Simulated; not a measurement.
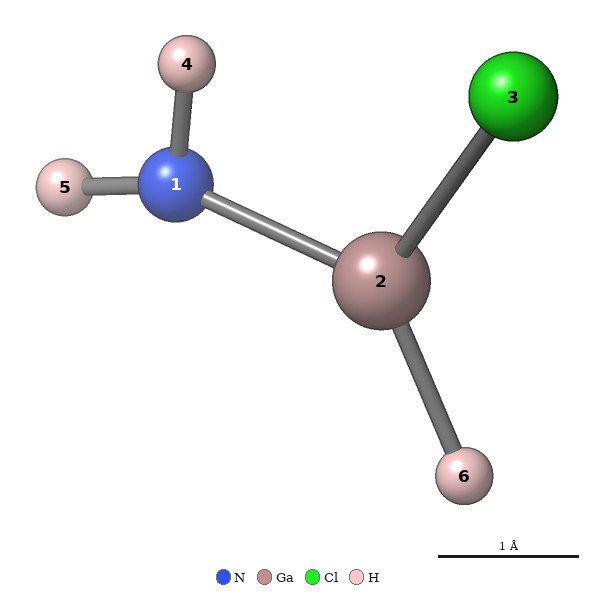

Source: calculation with the program.

Orthographic view. Distant atoms are faded towards the background colour. Geometry: moved along internal coordinates away from the minimum.

Write a Z-matrix (Å, degrees) in the order of the atom numbers, with these reference atoms: 2 to 1; 3 to 2, 1; 4 to 1, 2, 3; 5 to 1, 4, 2; 6 to 2, 1, 5.

```
N  
Ga   1   1.800
Cl   2   2.148   1   113.7
H    1   1.006   2    93.0   3     0.0
H    1   1.005   4   112.8   2   180.0
H    2   1.546   1   126.1   5     0.0
```

The run behind this (6 atoms in its input) took 1.4 s (wall time) on 2 threads (processor not recorded). The program was a development build.
